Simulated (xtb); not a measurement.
# C2H7ClGeSi (SMILES [Cl][GeH]1[CH2][SiH2][CH2]1) at GFN1-xTB

What is the vertical singlet–triplet gap of C2H7ClGeSi at GFN1-xTB? 

The results are computed with xtb 6.7.1.

## 1. Starting point

C2H7ClGeSi: 12 atoms, total charge 0, spin state singlet. As SMILES, `[Cl][GeH]1[CH2][SiH2][CH2]1`. Geometry: a GFN2-xTB relaxation, a rough one for these elements and not checked as a minimum.

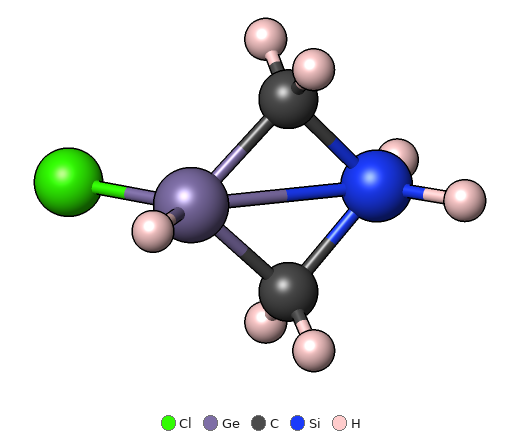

Viewed from a chosen angle; chlorine green, germanium purple, carbon dark grey, silicon blue, hydrogen pink.

## 2. Energy and forces at GFN1-xTB

.CHRG reads:

```
0
```

.UHF reads:

```
0
```

geom.xyz reads:

```xyz
12
start
Cl    -2.04258000    -2.26415000     0.02203000
Ge    -1.18903000    -0.40945000     0.58166000
C      0.76161000    -0.55364000     1.01745000
Si     1.19489000     0.48715000    -0.53710000
C     -0.65658000     0.70599000    -0.99604000
H     -2.13385000     0.20263000     1.62930000
H      1.06029000    -0.10543000     1.95983000
H      1.15099000    -1.56771000     0.99894000
H      1.94907000    -0.26595000    -1.53924000
H      1.84596000     1.75569000    -0.20148000
H     -1.00927000     1.73253000    -0.97748000
H     -0.93151000     0.28233000    -1.95789000
```

The run is started by

```sh
$ xtb --grad --gfn1 -P 1 -- geom.xyz | tee run.log
```

What it wrote:

```text
* xtb version 6.7.1
[...]
[WARNING] Please study the warnings concerning your input carefully
-1- prog_main_parseArguments: The use of '--gfn1' is discouraged, please use '--gfn 1' next time
########################################################################
[...]
          :  # basis functions                  52          :
[...]
          :  # electrons                        30          :
[...]
          :  Hamiltonian                  GFN1-xTB          :
[...]
          :  net charge                          0          :
          :  unpaired electrons                  0          :
[...]
   *** convergence criteria satisfied after 11 iterations ***
[...]
         ::                     SUMMARY                     ::
         :::::::::::::::::::::::::::::::::::::::::::::::::::::
         :: total energy             -15.790070149125 Eh    ::
         :: gradient norm              0.033643298292 Eh/a0 ::
         :: HOMO-LUMO gap              5.665162003278 eV    ::
         ::.................................................::
         :: SCC energy               -15.914799567784 Eh    ::
         :: -> electrostatic           0.014394660281 Eh    ::
         :: repulsion energy           0.130006104767 Eh    ::
         :: dispersion energy         -0.005276686108 Eh    ::
         :: halogen bond corr.         0.000000000000 Eh    ::
         :: add. restraining           0.000000000000 Eh    ::
         :: total charge              -0.000000000000 e     ::
         :::::::::::::::::::::::::::::::::::::::::::::::::::::
[...]
        15        2.0000           -0.4200875             -11.4312 (HOMO)
        16                         -0.2118966              -5.7660 (LUMO)
[...]
     #   Z sym  total        # sym  WBO       # sym  WBO       # sym  WBO
 ---------------------------------------------------------------------------
     1  17 Cl   1.407 --     2 Ge   1.272
     2  32 Ge   4.223 --     1 Cl   1.272     3 C    0.887     5 C    0.887
                             6 H    0.878     4 Si   0.179
     3   6 C    3.950 --     4 Si   1.032     7 H    0.923     8 H    0.920
                             2 Ge   0.887
     4  14 Si   4.257 --     5 C    1.032     3 C    1.032     9 H    0.921
                            10 H    0.917     2 Ge   0.179
     5   6 C    3.950 --     4 Si   1.032    11 H    0.923    12 H    0.920
                             2 Ge   0.887
     6   1 H    1.001 --     2 Ge   0.878
     7   1 H    0.997 --     3 C    0.923
     8   1 H    0.997 --     3 C    0.920
     9   1 H    0.994 --     4 Si   0.921
[...]
          | TOTAL ENERGY              -15.790070149125 Eh   |
          | GRADIENT NORM               0.033643298292 Eh/α |
          | HOMO-LUMO GAP               5.665162003278 eV   |
           -------------------------------------------------
[...]
```

Standard error:

```text
normal termination of xtb
```

It took 0.038 s on 1 thread of Intel Xeon Platinum 8488C (Sapphire Rapids), shared host.

## 3. The triplet at the same level

mol.xyz reads:

```xyz
12
start
Cl    -2.04258    -2.26415     0.02203
Ge    -1.18903    -0.40945     0.58166
C      0.76161    -0.55364     1.01745
Si     1.19489     0.48715    -0.53710
C     -0.65658     0.70599    -0.99604
H     -2.13385     0.20263     1.62930
H      1.06029    -0.10543     1.95983
H      1.15099    -1.56771     0.99894
H      1.94907    -0.26595    -1.53924
H      1.84596     1.75569    -0.20148
H     -1.00927     1.73253    -0.97748
H     -0.93151     0.28233    -1.95789
```

The run is started by

```sh
$ xtb mol.xyz --gfn 1 --grad --json --uhf 2 > mol.out 2> xtb.err
```

What it wrote:

```text
* xtb version 6.7.1
[...]
          :  # basis functions                  52          :
[...]
          :  # electrons                        30          :
[...]
          :  Hamiltonian                  GFN1-xTB          :
[...]
          :  net charge                          0          :
          :  unpaired electrons                  2          :
[...]
   *** convergence criteria satisfied after 21 iterations ***
[...]
         ::                     SUMMARY                     ::
         :::::::::::::::::::::::::::::::::::::::::::::::::::::
         :: total energy             -15.572077957622 Eh    ::
         :: gradient norm              0.058648339592 Eh/a0 ::
         :: HOMO-LUMO gap              0.083457672014 eV    ::
         ::.................................................::
         :: SCC energy               -15.696807376281 Eh    ::
         :: -> electrostatic           0.009954236915 Eh    ::
         :: repulsion energy           0.130006104767 Eh    ::
         :: dispersion energy         -0.005276686108 Eh    ::
         :: halogen bond corr.         0.000000000000 Eh    ::
         :: add. restraining           0.000000000000 Eh    ::
         :: total charge              -0.000000000070 e     ::
         :::::::::::::::::::::::::::::::::::::::::::::::::::::
[...]
        16        0.8340           -0.2000593              -5.4439 (HOMO)
        17        0.1660           -0.1969923              -5.3604 (LUMO)
[...]
     #   Z sym  total        # sym  WBO       # sym  WBO       # sym  WBO
 ---------------------------------------------------------------------------
     1  17 Cl   1.389 --     2 Ge   1.264
     2  32 Ge   3.963 --     1 Cl   1.264     6 H    0.833     3 C    0.739
                             5 C    0.737     4 Si   0.221
     3   6 C    3.631 --     8 H    0.926     7 H    0.925     4 Si   0.857
                             2 Ge   0.739     5 C    0.100
     4  14 Si   3.955 --    10 H    0.880     9 H    0.869     5 C    0.859
                             3 C    0.857     2 Ge   0.221
     5   6 C    3.630 --    12 H    0.926    11 H    0.925     4 Si   0.859
                             2 Ge   0.737     3 C    0.100
     6   1 H    0.945 --     2 Ge   0.833
     7   1 H    1.037 --     3 C    0.925
     8   1 H    1.031 --     3 C    0.926
     9   1 H    0.963 --     4 Si   0.869
[...]
          | TOTAL ENERGY              -15.572077957622 Eh   |
          | GRADIENT NORM               0.058648339592 Eh/α |
          | HOMO-LUMO GAP               0.083457672014 eV   |
           -------------------------------------------------
[...]
```

Standard error:

```text
normal termination of xtb
```

It took 0.046 s on 1 thread of Intel Xeon Platinum 8488C (Sapphire Rapids), shared host.

## 4. Results

Level: GFN1-xTB.

```
                                        quantity          value
                           singlet: total energy   -15.79007 Eh
                          singlet: dipole moment         1.96 D
                            singlet: HOMO energy      -11.43 eV
                            singlet: LUMO energy       -5.77 eV
                          singlet: HOMO–LUMO gap        5.67 eV
                      singlet: dispersion energy  -13.85 kJ/mol
               singlet: largest force on an atom     1.029 eV/Å
                           triplet: total energy   -15.57208 Eh
                          triplet: dipole moment         3.08 D
            triplet: HOMO energy (partly filled)       -5.44 eV
                            triplet: LUMO energy       -5.36 eV
                      triplet: dispersion energy  -13.85 kJ/mol
               triplet: largest force on an atom     2.281 eV/Å
vertical energy of the triplet above the singlet       5.932 eV
```

**Reading.** The method runs without spin polarisation, so open shells lack the exchange term that lowers high spin: such gaps come out too high and can have the wrong sign. The largest force (singlet) is 1.03 eV/Å: the shape isn't a stationary point for this species at this level. At this shape the triplet lies 5.93 eV (137 kcal/mol) above the singlet. Mulliken charges (singlet) run from -0.25 on C5 to +0.30 on Ge2.
